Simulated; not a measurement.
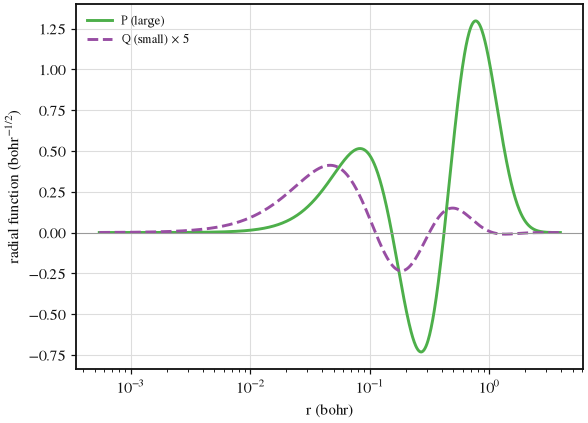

The U¹³⁺ ion; electrons: [Xe] 4f14 5d9 6s2 (5d3/2: 3, 5d5/2: 6). Theory: Dirac Kohn-Sham, PBE, spin-unpolarised, spherical densities, finite nucleus (computed with the in-house radial solver).

The plot shows the large and small radial components of one occupied spinor.

Which spinor (n, l, j) is it?

It is 5d3/2. The spinor has κ = 2: the large component has l = 2 and 2 radial nodes (r = 0.153 and 0.418 bohr), the small one has l = 1. The small component carries 0.080 % of the norm; ⟨r⟩ = 0.829 bohr and the eigenvalue is −304.9 eV. The nodes of P give n − l − 1 and its extent picks the shell; Q has as many nodes as P for κ < 0 and one more for κ > 0.

Run time: the run behind this took 0.17 s (wall time) on one thread (processor not recorded).
